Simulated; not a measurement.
CH6INOSi: several calculations on one system

## 1. Relaxation

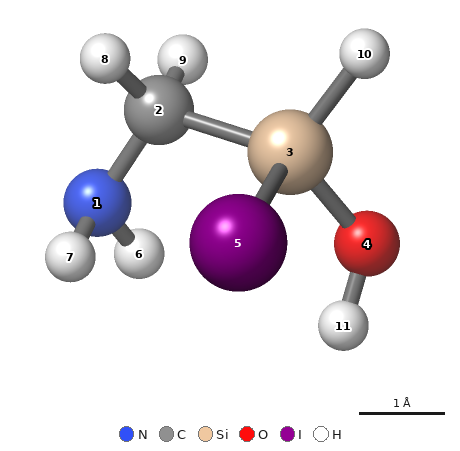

Starting structure of CH6INOSi. The picture is a ball-and-stick view, seen at a tilt.

The run was meant to prepare an end point of a later path (inversion) calculation, from a guessed geometry; whether the relaxed structure still is that end point isn't judged here.

These are results of RKS CAM-B3LYP-D4/def2-SVP, not measurements.

The input:
```yaml
crystal:
  periodic: [false, false, false]
  atoms:
    - { symbol: "N", position_ang: [-1.1802, 0.6385, -0.9396] }
    - { symbol: C, position_ang: [-0.0683, -0.2104, -1.0785] }
    - { symbol: Si, position_ang: [0.8148, -0.5011, 0.5305] }
    - { symbol: O, position_ang: [-0.1152, -0.8746, 1.7862] }
    - { symbol: I, position_ang: [1.936, 1.5925, 1.1889] }
    - { symbol: H, position_ang: [-1.9039, 0.3144, -0.2914] }
    - { symbol: H, position_ang: [-0.9211, 1.6033, -0.6005] }
    - { symbol: H, position_ang: [0.6614, 0.227, -1.8272] }
    - { symbol: H, position_ang: [-0.4078, -1.1528, -1.4261] }
    - { symbol: H, position_ang: [1.8732, -1.5632, 0.4291] }
    - { symbol: H, position_ang: [-0.6236, -0.1306, 2.2492] }
basis:
  gaussian: { orbitals: def2-SVP }
hamiltonian:
  xc: cam_b3lyp
  dispersion: d4
relax:
  f_tol: 0.015
  max_steps: 40
```

Launched with:
```bash
dft run input.yaml --threads 2 --pin off --max-ram 3072MiB --backend cpu --events-out ev --progress --plain --runs-dir out
```

**What does the optimiser find from here?**

After 18 accepted moves (21 points after the start) the energy has fallen by 35.6 kJ/mol. The largest force component goes from 3 to 0.004 eV/Å. The line search rejected the trial steps at points 9, 11, 17 of the run, counted from 0. The largest move after the best rigid fit is that of H11, 0.82 Å. By element the largest moves are H 0.82 Å, O 0.34 Å, N 0.16 Å, I 0.16 Å, Si 0.09 Å, C 0.03 Å. Near-neighbour distances that change, for instance: N1–C2 1.406 → 1.458 Å, O4–H11 1.013 → 0.963 Å, Si3–O4 1.607 → 1.655 Å, C2–H9 1.060 → 1.105 Å. Bond angles that change, for instance: C2–Si3–O4 116.0° → 105.3°, C2–N1–H6 115.5° → 110.3°, O4–Si3–H10 107.2° → 112.2°. Among other motions, groups turn about Si3–O4 by about 90°.

History of the run:

```csv
step,"E − E(0), kJ/mol","largest force component, eV/Å",note
0,0.00,2.9549,
1,-23.93,0.9966,
2,-28.84,0.1986,
3,-29.42,0.1111,
4,-29.72,0.0779,
5,-29.90,0.3518,
6,-30.36,0.2723,
7,-31.14,0.2645,
8,-31.28,0.3070,
9,-20.51,2.9293,rejected
10,-32.28,0.2796,
11,-31.67,1.2462,rejected
12,-33.16,0.2056,
13,-33.88,0.2265,
14,-34.41,0.3519,
15,-34.50,0.7870,
16,-35.34,0.1112,
17,-30.06,1.1161,rejected
18,-35.56,0.0465,
19,-35.59,0.0318,
20,-35.60,0.0157,
21,-35.60,0.0040,
```

Final geometry:

```xyz
11

N    -1.1932    0.7457   -1.0593
C    -0.0952   -0.2135   -1.0814
Si    0.7865   -0.4206    0.5600
O    -0.4057   -0.7584    1.6567
I     1.8571    1.7259    1.1757
H    -1.8564    0.5058   -0.3239
H    -0.8486    1.6805   -0.8446
H     0.6293    0.0631   -1.8645
H    -0.4813   -1.2050   -1.3789
H     1.8748   -1.4327    0.5830
H    -0.2019   -0.7478    2.5978
```

After the run, drawn alike:

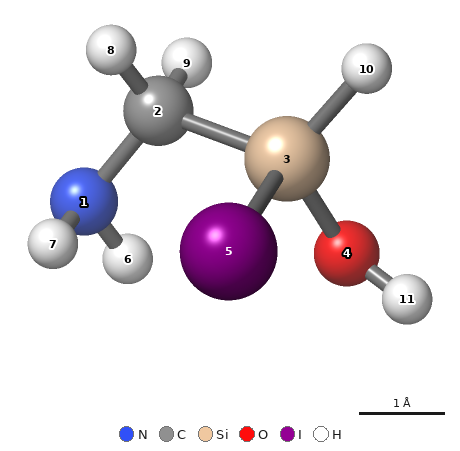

## 2. Relaxation

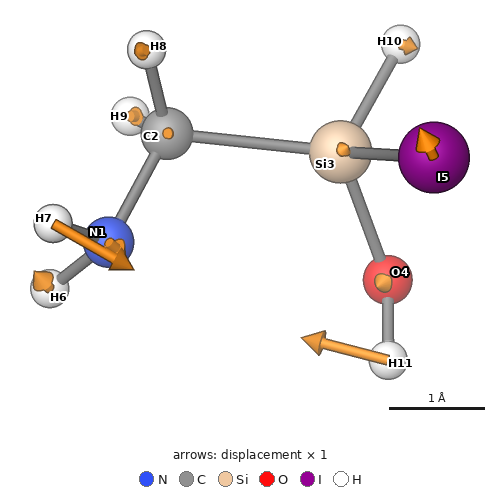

A relaxation of CH$_{6}$INOSi. The starting structure is drawn; orange arrows show the displacements, at their true length. The two geometries are superimposed by the best rigid fit.

Style: ball-and-stick. Shown face on.

The run was meant to prepare an end point of a later path (inversion) calculation, from a guessed geometry; whether the relaxed structure still is that end point isn't judged here.

Level of theory: RKS CAM-B3LYP-D4/def2-SVP.

Input file:
```yaml
crystal:
  periodic: [false, false, false]
  atoms:
    - { symbol: "N", position_ang: [-1.1802, 0.6385, -0.9396] }
    - { symbol: C, position_ang: [-0.0683, -0.2104, -1.0785] }
    - { symbol: Si, position_ang: [0.8148, -0.5011, 0.5305] }
    - { symbol: O, position_ang: [-0.1152, -0.8746, 1.7862] }
    - { symbol: I, position_ang: [1.936, 1.5925, 1.1889] }
    - { symbol: H, position_ang: [-2.0918, 0.201, -1.10249] }
    - { symbol: H, position_ang: [-1.15164, 1.46417, -1.59566] }
    - { symbol: H, position_ang: [0.6614, 0.227, -1.8272] }
    - { symbol: H, position_ang: [-0.4078, -1.1528, -1.4261] }
    - { symbol: H, position_ang: [1.8732, -1.5632, 0.4291] }
    - { symbol: H, position_ang: [-0.6236, -0.1306, 2.2492] }
basis:
  gaussian: { orbitals: def2-SVP }
hamiltonian:
  xc: cam_b3lyp
  dispersion: d4
relax:
  f_tol: 0.015
  max_steps: 40
```

Command:
```bash
dft run input.yaml --threads 2 --pin off --max-ram 3072MiB --backend cpu --events-out ev --progress --plain --runs-dir out
```

Q: What happened in the run?

A: The energy falls by 12.3 kcal/mol in 15 accepted moves (17 points after the start). The largest force component goes from 3 to 0.0068 eV/Å. The line search rejected the trial steps at points 9, 16 of the run, counted from 0. H7 moves most after the best rigid fit: 1.00 Å. By element the largest moves are H 1.00 Å, I 0.42 Å, N 0.32 Å, O 0.25 Å, Si 0.15 Å, C 0.09 Å. Some distances before and after: N1–C2 1.406 → 1.466 Å, C2–H9 1.060 → 1.103 Å, Si3–O4 1.607 → 1.647 Å, O4–H11 1.013 → 0.977 Å. Among the angles between lasting bonds that change: C2–Si3–O4 116.0° → 103.9°, Si3–O4–H11 118.5° → 107.0°, N1–C2–Si3 112.6° → 105.1°. Among other motions, groups turn about Si3–O4 by about 55°, N1–C2 by about 55°.

## 3. Path

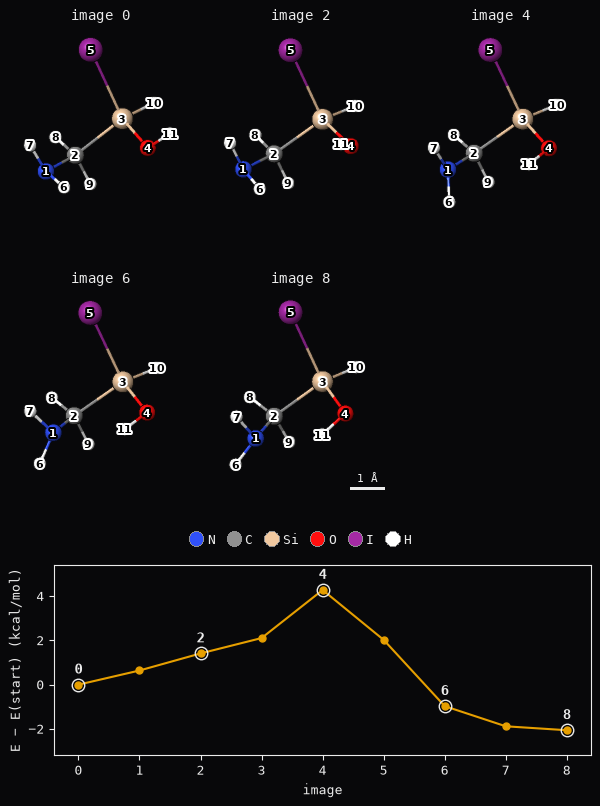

A nudged-elastic-band calculation for CH$_{6}$INOSi. Images are numbered from 0 (start) to 8 (end). A ball-and-stick model, seen from a free direction.

These are results of RKS CAM-B3LYP-D4/def2-SVP, not measurements. Set-up: 7 movable images; climbing image; force threshold 0.05 eV/Å; iteration limit 36; starting path by image-dependent pair potential.

Q: Describe the mechanism and the energy profile.

A: The motion is an umbrella inversion at N1. No bond forms or breaks between the ends. Among the angles between lasting bonds that change up to the highest image: H6–N1–H7 106.5° → 117.6°, C2–N1–H6 110.3° → 120.8°. Forward barrier 4.3 kcal/mol, backward barrier 6.3 kcal/mol, with image 4 at the top; the reaction energy is −2.1 kcal/mol. The band converged in 17 iterations. The largest component of the band force went from 1.1 to 0.036 eV/Å. The climbing image converged on the top of the path. Its vibrational analysis gives one imaginary mode (580i cm⁻¹), as a transition state must have.

The run took 9 min on 2 threads of Arm Neoverse V1 (shared host), peak memory 0.37 GiB.
